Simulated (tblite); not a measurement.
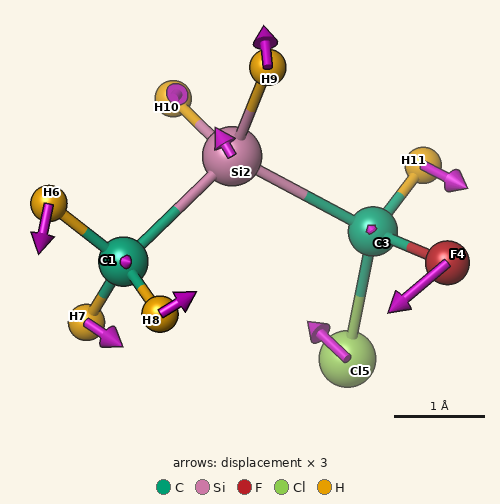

A relaxation of C$_{2}$H$_{6}$ClFSi. The starting structure is drawn; purple arrows show the displacements, magnified 3 times. The two geometries are superimposed by the best rigid fit.

The picture is a ball-and-stick view, seen at a tilt.

Computed with tblite, GFN2-xTB geometry optimisation, gas phase. 

What happened in the run?

Over 67 geometry steps the energy falls by 18.7 kJ/mol. The largest move after the best rigid fit is that of F4, 0.30 Å. By element the largest moves are F 0.30 Å, Cl 0.24 Å, H 0.23 Å, Si 0.13 Å, C 0.05 Å. Among the contacts that change: Si2–C3 1.869 → 1.937 Å, C1–H6 1.132 → 1.086 Å, C1–Si2 1.852 → 1.890 Å, C3–Cl5 1.765 → 1.785 Å. Bond angles that change, for instance: Si2–C3–H11 107.4° → 115.4°, C1–Si2–C3 113.1° → 106.9°, C1–Si2–H10 107.9° → 114.0°. Cost: 0.33 s on 1 thread of Arm Neoverse V1, on a shared host.
